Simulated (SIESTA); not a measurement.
**Energy of Ba2Be along an even scaling of the cell**

System: Ba2Be (Cmmm, 3 atoms in the cell).
Method: Kohn-Sham DFT of a periodic cell, PBE, PseudoDojo 0.4 standard, converted to PSML, no spin polarisation (SIESTA 5.4.2).

The 7 runs differ only in the geometry, by an even scaling of the cell at fixed fractional positions. The structure was built on a prototype by a generator; it need not be a known phase.

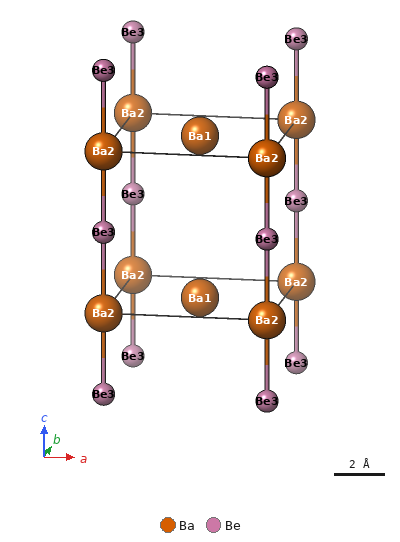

Figure 1. The structure of run 4 (ball-and-stick view of the cell of the calculation, seen slightly off an axis; bonded neighbours outside the cell are drawn too; atoms are numbered from 1 in the order of the input).

### Input of run 4
```
SystemName                      Ba2Be
SystemLabel                     Ba2Be
NumberOfSpecies                 2
NumberOfAtoms                   3
%block ChemicalSpeciesLabel
  1  56 Ba
  2   4 Be
%endblock ChemicalSpeciesLabel

LatticeConstant                 1.0 Ang
%block LatticeVectors
     4.7818650000    -4.7770770000     0.0000000000
     4.7818650000     4.7770770000     0.0000000000
     0.0000000000     0.0000000000     6.7822770000
%endblock LatticeVectors
AtomicCoordinatesFormat         Fractional
%block AtomicCoordinatesAndAtomicSpecies
     0.5000000000     0.5000000000     0.0000000000  1  Ba
     0.0000000000     0.0000000000     0.0000000000  1  Ba
     0.0000000000     0.0000000000     0.5000000000  2  Be
%endblock AtomicCoordinatesAndAtomicSpecies

%block kgrid.MonkhorstPack
    4   0   0  0.0
    0   4   0  0.0
    0   0   4  0.0
%endblock kgrid.MonkhorstPack
XC.Functional                   GGA
XC.Authors                      PBE
PAO.BasisSize                   DZP
PAO.EnergyShift                 0.002 Ry
Mesh.Cutoff                     800 Ry
OccupationFunction              FD
ElectronicTemperature           0.05 eV
MaxSCFIterations                120
SCF.MustConverge                false
SCF.Mixer.Method                Pulay
SCF.Mixer.Weight                0.25
SCF.Mixer.History               8
SCF.DM.Tolerance                5.0e-05
SCF.H.Tolerance                 1.0e-03 eV
WriteForces                     true
Charge.Mulliken                 end
%block PAO.PolarizationScheme
  Be non-perturbative
%endblock PAO.PolarizationScheme
%block PAO.Basis
  Ba 4
  n=5 0 1
    4.539
  n=6 0 2
    9.500 0.000
  n=5 1 1
    5.436
  n=6 1 1
    9.500
%endblock PAO.Basis
```

Command:
```bash
siesta Ba2Be.fdf > Ba2Be.out 2>&1
```

Run 5 differs from it as follows:
```diff
-     4.7818650000    -4.7770770000     0.0000000000
-     4.7818650000     4.7770770000     0.0000000000
-     0.0000000000     0.0000000000     6.7822770000
+     4.8135339031    -4.8087141935     0.0000000000
+     4.8135339031     4.8087141935     0.0000000000
+     0.0000000000     0.0000000000     6.8271940507
```

### Results, with one run withheld

```csv
run,volume per atom (Å³),"free energy per atom, from the lowest run given (meV)",pressure (GPa)
1,97.089,4.01,0.24
2,99.155,1.58,0.14
3,101.221,0.27,0.06
4,103.287,0.00,−0.02
5,105.352,?,?
6,107.418,2.18,−0.15
7,109.484,4.46,−0.20
```

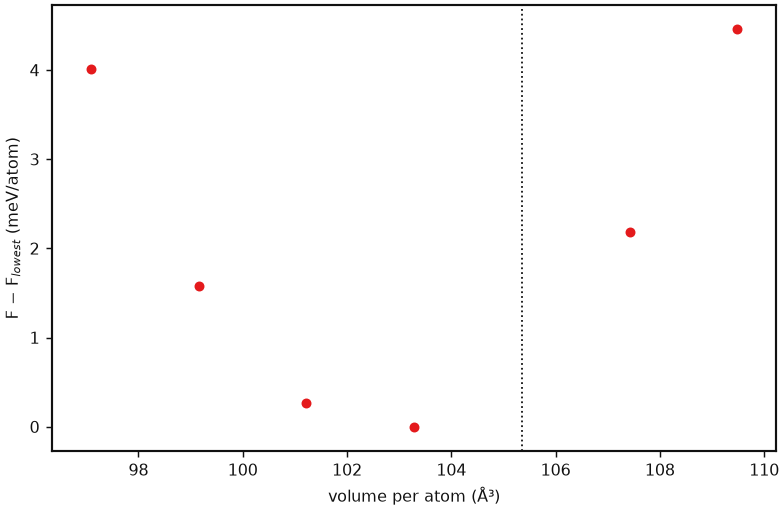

Figure 2. Free energy per atom of the runs given; the dotted line marks run 5.

What should run 5 give?

A cubic polynomial in V^(−2/3) (the Birch–Murnaghan form), fitted to the 6 runs given, misses them by under 0.01 meV per atom. With x = V^(−2/3) − 0.04557 Å⁻², it reads F = −0.022015 + 21.673 x + 1.2817e+06 x² − 2.8628e+06 x³ (meV per atom). At run 5 it gives 0.66 meV per atom, and the run itself gives 0.66. The slope of the fit gives a pressure −dF/dV of −0.09 GPa there, and the run prints −0.08 GPa. The fit has its minimum at 102.826 Å³ per atom, where V d²F/dV² gives 3.69 GPa. Cell shape and fractional positions are held, so this is the stiffness under even scaling; the relaxed bulk modulus wasn't computed.

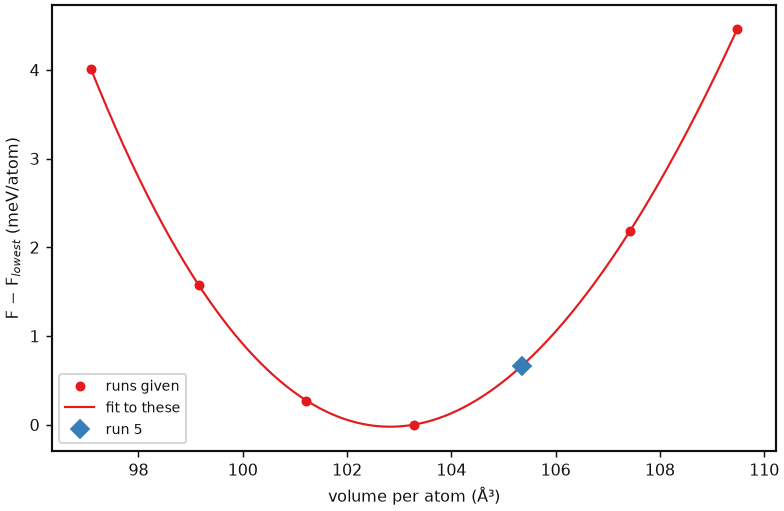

Figure 3. The fit and the withheld run.

### Some lines of the output (run 5)
```
[...]
outcell: Cell volume (Ang**3)        :    316.0569
stepf: Fermi-Dirac step function
siesta: Etot    =     -1883.901009
siesta: FreeEng =     -1883.985228
        iscf     Eharris(eV)        E_KS(eV)     FreeEng(eV)     dDmax    Ef(eV) dHmax(eV)
siesta: E_KS(eV) =            -1900.3638
siesta: E_KS - E_eggbox =     -1900.3638
siesta: Etot    =     -1900.363807
siesta: FreeEng =     -1900.387504
siesta:         Fermi =      -2.867197
siesta: Cell volume =        316.056876 Ang**3
    Orbital volume contribution        =           5.101722 eV
```

Notes: With a small basis of atomic orbitals these values can differ much from converged plane-wave results.

Time and hardware: 7 timed runs behind this (PBE single point; inputs of 3 atoms) needed 32 to 35 s of wall time each (median 34 s), on one thread of Arm Neoverse V2. The hosts were shared with other jobs, which can slow a run.
